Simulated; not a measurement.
# ClO (Pm-3m): the cell at rest

Task: relax ClO (Pm-3m) tightly.

Program: an electronic-structure code. Level of theory: DFT PBEsol, scalar-relativistic, plane waves, PAW; PAW set soft_1. Results are calculated unless marked as measured.

## Step 1: The structure

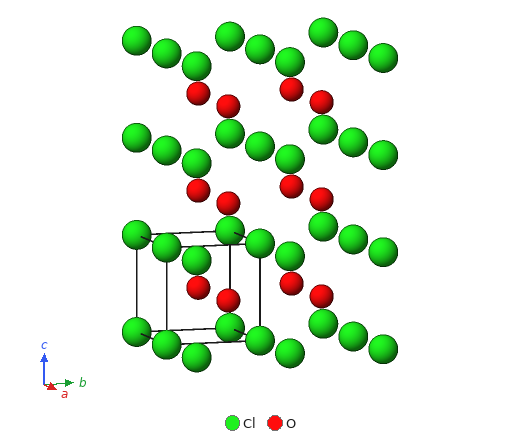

The cell as given, slightly off an axis (chlorine green, oxygen red). 2×2×3 cells are drawn. Some periodic images of atoms are drawn too.

## Step 2: A magnetic order at the starting cell, 2 atoms

Phonons depend on the magnetic state, so simple orders are compared first, at the starting cell. This run starts ferromagnetic.

Input file input.yaml:

```yaml
crystal:
  lattice:
    - [3.18521679, 0.0, 0.0]
    - [0.0, 3.18521679, 0.0]
    - [0.0, 0.0, 3.18521679]
  atoms:
    - { symbol: Cl, position: [0.0, 0.0, 0.0], spin: 1.0 }
    - { symbol: O, position: [0.5, 0.5, 0.5], spin: 1.0 }
kpoints:
  mp_grid: { grid: [10, 10, 10] }
hamiltonian:
  xc: pbesol
  pseudopotentials: { kind: paw, paw: { folder: soft_1 }, xc_functional: pbe }
scf:
  occupations: { method: gaussian, width: 0.05 }
  max_iter: 100
output:
  forces: true
  stress: true
  eigenvalues: true
  populations: true
magnetization:
  spin_polarized: true
```

On the command line:

```
dft run input.yaml --threads 4 --pin off --max-ram 10240MiB --backend cpu --events-out ev --progress --plain --runs-dir out
```

Numbers of over 12 decimals in the logs are rounded to 6 here.

The log of the run:

```text
Engine: dft, aarch64-unknown-linux-gnu
Pseudopotentials: kind: paw
Pseudopotential: Cl, paw, valence charge 7, recommended cutoff 420 eV (normal), soft_1/Cl.paw
Pseudopotential: O, paw, valence charge 6, recommended cutoff 420 eV (normal), soft_1/O.paw
Functional definition: PBEsol
  exchange = pbesol_x
  correlation = pbesol_c
[...]
k-point 2 ↑: bands = [... 3 lower, -0.7678, -0.7678, 1.3713, 2.1905, 2.1905, 12.2383, 12.9228, 14.3151, ... 1 higher]
  k-point 55 ↓: bands = [... 3 lower, 0.6486, 0.6486, 1.6711, 1.6711, 1.6711, 15.3917, 15.3917, 15.3917, ... 1 higher]
--- Löwdin populations: 2 sites ---
  site symbol       q [e]    m [muB]
     0     Cl      6.8892     1.1025
     1      O      6.0873     1.9034
  spilling = 0.001804 (of n_electrons = 13.000000)
[key lines of the parts left out:]
SCF converged after 14 iterations
Magnetization: 3.0000 μB (8.0000 up, 5.0000 down)
Free energy (F): -1615.911020 eV
Fermi energy:    2.535089 eV
P = ⅓ Tr σ = -2.5497 GPa (-25.497 kbar)
```

Wall time 1.1 s (4 threads of Arm Neoverse V2, shared host); peak memory 0.27 GiB.

This step gave:

- magnetization: 3.000 μB
- absolute magnetization: 3.004 μB
- site moments: 1.022, 1.879 μB
- pressure: -2.550 GPa
- volume per atom: 16.16 Å³
- gap on the k-mesh: 0 eV

The cell carries a net spin moment of 3.00 μB and an absolute one of 3.00 μB.

## Step 3: A magnetic order at the starting cell, 2 atoms (run 2)

Phonons depend on the magnetic state, so simple orders are compared first, at the starting cell. This run starts antiferromagnetic within the cell.

input.yaml: that of step 2 with these lines changed.

```diff
@@ -7,3 +7,3 @@
     - { symbol: Cl, position: [0.0, 0.0, 0.0], spin: 1.0 }
-    - { symbol: O, position: [0.5, 0.5, 0.5], spin: 1.0 }
+    - { symbol: O, position: [0.5, 0.5, 0.5], spin: -1.0 }
 kpoints:
```

The log of the run:

```text
[...]
Crystal: 2 atoms, lattice volume = 32.316 Å³
Basis set: ecut = 420 eV, 619 PW (Γ), exchange–correlation on 48×48×48 points (8 copies of the dense FFT grid, shifted against one another)
Bands: 12, of which v1, the nominal top of the filled ones, is band 7 counted from 1 (6 counted from 0)
Symmetry: 48 space group operations
[...]
k-point 2 ↑: bands = [... 3 lower, 1.5949, 1.5949, 3.6092, 4.2253, 4.2253, 12.7636, 13.6548, 15.0889, ... 1 higher]
  k-point 55 ↓: bands = [... 3 lower, -1.1313, -1.1313, -0.3469, -0.3469, -0.3469, 14.1183, 14.1183, 14.1183, ... 1 higher]
--- Löwdin populations: 2 sites ---
  site symbol       q [e]    m [muB]
     0     Cl      6.8892    -1.1025
     1      O      6.0873    -1.9034
  spilling = 0.001805 (of n_electrons = 13.000000)
[key lines of the parts left out:]
SCF converged after 22 iterations
Magnetization: -3.0000 μB (5.0000 up, 8.0000 down)
Free energy (F): -1615.911020 eV
Fermi energy:    2.535118 eV
P = ⅓ Tr σ = -2.5494 GPa (-25.494 kbar)
```

It took 1.7 s on 4 threads; peak memory 0.28 GiB; 5.2 s of CPU time.

This step gave:

```yaml
magnetization: -3.000 μB
site_moments: -1.022, -1.879 μB
pressure: -2.549 GPa
```

The cell carries a net spin moment of 3.00 μB and an absolute one of 3.00 μB.

## Step 4: A magnetic order at the starting cell, 4 atoms

Phonons depend on the magnetic state, so simple orders are compared first, at the starting cell. This run starts antiferromagnetic, q = (0.5, 0.5, 0.5).

System of this step: ClO (Pm-3m). The structure is cubic, space group Pm-3m (No. 221). Conventional cell: a = 3.185 Å, b = 3.185 Å, c = 3.185 Å, α = 90.00°, β = 90.00°, γ = 90.00°. Nearest to Cl lie 8 O at 2.76 Å. Nearest to O lie 8 Cl at 2.76 Å. Farther neighbours and most contacts between anions are not listed.

input.yaml, the sections that differ from step 3:

```yaml
crystal:
  lattice:
    - [3.18521679, 3.18521679, 0.0]
    - [3.18521679, 0.0, 3.18521679]
    - [3.18521679, 0.0, -3.18521679]
  atoms:
    - { symbol: Cl, position: [0.0, 0.0, 0.0], spin: 1.0 }
    - { symbol: Cl, position: [0.0, 0.5, 0.5], spin: -1.0 }
    - { symbol: O, position: [0.5, 0.25, 0.75], spin: 1.0 }
    - { symbol: O, position: [0.5, 0.75, 0.25], spin: -1.0 }
# kpoints, hamiltonian, scf, output, magnetization: as in step 3
```

The log of the run:

```text
[...]
Crystal: 4 atoms, lattice volume = 64.632 Å³
Basis set: ecut = 420 eV, 1243 PW (Γ), exchange–correlation on 64×64×64 points (8 copies of the dense FFT grid, shifted against one another)
Bands: 19, of which v1, the nominal top of the filled ones, is band 13 counted from 1 (12 counted from 0)
Symmetry: 24 space group operations
[...]
k-point 46 ↓: bands = [... 9 lower, 1.1828, 1.2207, 2.4560, 2.5612, 3.1059, 3.2528, 3.2912, 13.5275, ... 2 higher]
--- Löwdin populations: 4 sites ---
  site symbol       q [e]    m [muB]
     0     Cl      6.9207    -0.0000
     1     Cl      6.9207     0.0000
     2      O      6.0571     1.8296
     3      O      6.0571    -1.8296
  spilling = 0.001713 (of n_electrons = 26.000000)
[key lines of the parts left out:]
SCF converged after 16 iterations
Magnetization: 0.0000 μB (13.0000 up, 13.0000 down)
Free energy (F): -3231.956360 eV
Fermi energy:    2.635072 eV
P = ⅓ Tr σ = -6.0775 GPa (-60.775 kbar)
```

Run time: 2.8 s. Hardware: 4 threads; peak memory 0.39 GiB; 11 s of CPU time.

The cell carries a net spin moment of 0.00 μB and an absolute one of 3.91 μB, so the moments cancel.

## Step 5: A magnetic order at the starting cell, 4 atoms (run 2)

Phonons depend on the magnetic state, so simple orders are compared first, at the starting cell. This run starts antiferromagnetic, q = (0, 0, 0.5).

input.yaml, the sections that differ from step 4:

```yaml
crystal:
  lattice:
    - [3.18521679, 0.0, 0.0]
    - [0.0, 3.18521679, 0.0]
    - [0.0, 0.0, 6.37043358]
  atoms:
    - { symbol: Cl, position: [0.0, 0.0, 0.0], spin: 1.0 }
    - { symbol: Cl, position: [0.0, 0.0, 0.5], spin: -1.0 }
    - { symbol: O, position: [0.5, 0.5, 0.25], spin: 1.0 }
    - { symbol: O, position: [0.5, 0.5, 0.75], spin: -1.0 }
kpoints:
  mp_grid: { grid: [10, 10, 6] }
# hamiltonian, scf, output, magnetization: as in step 4
```

The log of the run:

```text
[...]
Crystal: 4 atoms, lattice volume = 64.632 Å³
Basis set: ecut = 420 eV, 1261 PW (Γ), exchange–correlation on 48×48×90 points (8 copies of the dense FFT grid, shifted against one another)
Bands: 19, of which v1, the nominal top of the filled ones, is band 13 counted from 1 (12 counted from 0)
Symmetry: 8 space group operations
[...]
k-point 83 ↓: bands = [... 9 lower, 1.2178, 1.2178, 1.3465, 1.3516, 1.9902, 2.9152, 2.9152, 13.4481, ... 2 higher]
--- Löwdin populations: 4 sites ---
  site symbol       q [e]    m [muB]
     0     Cl      6.9276    -0.0001
     1     Cl      6.9276    -0.0001
     2      O      6.0507     1.8393
     3      O      6.0507    -1.8393
  spilling = 0.001669 (of n_electrons = 26.000000)
[key lines of the parts left out:]
SCF converged after 24 iterations
Magnetization: -0.0002 μB (12.9999 up, 13.0001 down)
Free energy (F): -3231.775732 eV
Fermi energy:    2.593532 eV
P = ⅓ Tr σ = -5.0338 GPa (-50.338 kbar)
```

Elapsed: 10 s, on 4 threads; peak memory 0.48 GiB.

The cell carries a net spin moment of 0.00 μB and an absolute one of 3.90 μB, so the moments cancel.

## Step 6: A magnetic order at the starting cell, 4 atoms (run 3)

Phonons depend on the magnetic state, so simple orders are compared first, at the starting cell. This run starts antiferromagnetic, q = (0.5, 0.5, 0).

input.yaml, the sections that differ from step 5:

```yaml
crystal:
  lattice:
    - [0.0, 0.0, -3.18521679]
    - [-3.18521679, -3.18521679, 0.0]
    - [-3.18521679, 3.18521679, 0.0]
  atoms:
    - { symbol: Cl, position: [0.0, 0.5, 0.5], spin: -1.0 }
    - { symbol: Cl, position: [0.0, 0.0, 0.0], spin: 1.0 }
    - { symbol: O, position: [0.5, 0.0, 0.5], spin: -1.0 }
    - { symbol: O, position: [0.5, 0.5, 0.0], spin: 1.0 }
kpoints:
  mp_grid: { grid: [10, 6, 6] }
# hamiltonian, scf, output, magnetization: as in step 5
```

The log of the run:

```text
[...]
Crystal: 4 atoms, lattice volume = 64.632 Å³
Basis set: ecut = 420 eV, 1243 PW (Γ), exchange–correlation on 48×64×64 points (8 copies of the dense FFT grid, shifted against one another)
Bands: 19, of which v1, the nominal top of the filled ones, is band 13 counted from 1 (12 counted from 0)
Symmetry: 8 space group operations
[...]
k-point 95 ↓: bands = [... 9 lower, 0.8361, 1.8639, 2.4552, 2.9070, 3.6159, 3.6159, 4.0100, 12.2616, ... 2 higher]
--- Löwdin populations: 4 sites ---
  site symbol       q [e]    m [muB]
     0     Cl      6.9161    -0.0000
     1     Cl      6.9161     0.0000
     2      O      6.0615    -1.8919
     3      O      6.0615     1.8919
  spilling = 0.001727 (of n_electrons = 26.000000)
[key lines of the parts left out:]
SCF converged after 21 iterations
Magnetization: 0.0000 μB (13.0000 up, 13.0000 down)
Free energy (F): -3231.659023 eV
Fermi energy:    2.485143 eV
P = ⅓ Tr σ = -3.7806 GPa (-37.806 kbar)
```

Wall time 3.2 s (4 threads); peak memory 0.42 GiB.

The cell carries a net spin moment of 0.00 μB and an absolute one of 4.50 μB, so the moments cancel.

## Step 7: The orders compared

An antiferromagnetic start is carried into the relaxation if it ends more than 3 meV per atom below the ferromagnetic start.

Numbers from this step:

```yaml
start_carried_on: antiferromagnetic, q = (0.5, 0.5, 0.5)
```

Orders, by row:

```
                        starting order  atoms  energy from the first start (meV/atom)  largest moment (μB)  gap on mesh (eV)  net moment of the cell (μB)  order kept
                         ferromagnetic      2                                       0                 1.88                 0                            3         yes
     antiferromagnetic within the cell      2                                       0                 1.88                 0                           -3          no
antiferromagnetic, q = (0.5, 0.5, 0.5)      4                                   -33.8                 1.79                 0                            0         yes
    antiferromagnetic, q = (0, 0, 0.5)      4                                    11.8                  1.8                 0                            0         yes
  antiferromagnetic, q = (0.5, 0.5, 0)      4                                    40.9                 1.86                 0                            0         yes
```

The start carried on is the antiferromagnetic, q = (0.5, 0.5, 0.5) one.

## Step 8: Probe on a coarse mesh

A quick single point on a coarse mesh tells whether the cell has a gap and how far it is from rest, which sets the k mesh and smearing that follow.

input.yaml, the sections that differ from step 6:

```yaml
crystal:
  lattice:
    - [3.18521679, 3.18521679, 0.0]
    - [3.18521679, 0.0, 3.18521679]
    - [3.18521679, 0.0, -3.18521679]
  atoms:
    - { symbol: Cl, position: [0.0, 0.0, 0.0], spin: 1.0 }
    - { symbol: Cl, position: [0.0, 0.5, 0.5], spin: -1.0 }
    - { symbol: O, position: [0.5, 0.25, 0.75], spin: 1.0 }
    - { symbol: O, position: [0.5, 0.75, 0.25], spin: -1.0 }
kpoints:
  mp_grid: { grid: [6, 6, 6] }
scf:
  occupations: { method: gaussian, width: 0.1 }
  lower_state_search: "off"
# hamiltonian, output, magnetization: as in step 6
```

The log of the run:

```text
[...]
Crystal: 4 atoms, lattice volume = 64.632 Å³
Basis set: ecut = 420 eV, 1243 PW (Γ), exchange–correlation on 64×64×64 points (8 copies of the dense FFT grid, shifted against one another)
Bands: 19, of which v1, the nominal top of the filled ones, is band 13 counted from 1 (12 counted from 0)
Symmetry: 24 space group operations
[...]
k-point 15 ↓: bands = [... 9 lower, 1.1145, 1.3858, 2.4135, 2.5836, 3.0249, 3.2926, 3.3400, 13.2042, ... 2 higher]
--- Löwdin populations: 4 sites ---
  site symbol       q [e]    m [muB]
     0     Cl      6.9180     0.0000
     1     Cl      6.9180    -0.0000
     2      O      6.0597     1.8270
     3      O      6.0597    -1.8270
  spilling = 0.001717 (of n_electrons = 26.000000)
[key lines of the parts left out:]
SCF converged after 15 iterations
Magnetization: 0.0000 μB (13.0000 up, 13.0000 down)
Free energy (F): -3231.965663 eV
Fermi energy:    2.611504 eV
P = ⅓ Tr σ = -6.1384 GPa (-61.384 kbar)
```

The job ended after 1.1 s (4 threads; peak memory 0.31 GiB).

This step gave:

```yaml
absolute_magnetization: 3.900 μB
site_moments: 3.08e-5, -3.08e-5, 1.792, -1.792 μB
pressure: -6.138 GPa
```

The coarse mesh shows no gap and a pressure of -6.1 GPa.

(Continued in part 2 of 2.)

[Logs are printed without paths, hosts, clocks, repeated set-up lines and the standing remarks that a program may print on its own settings, such as how far it seeks lower states.]

[Hosts, paths, dates, database ids (printed as entryN), source tags and the programs' standing remarks are cut or masked in the printed files.]
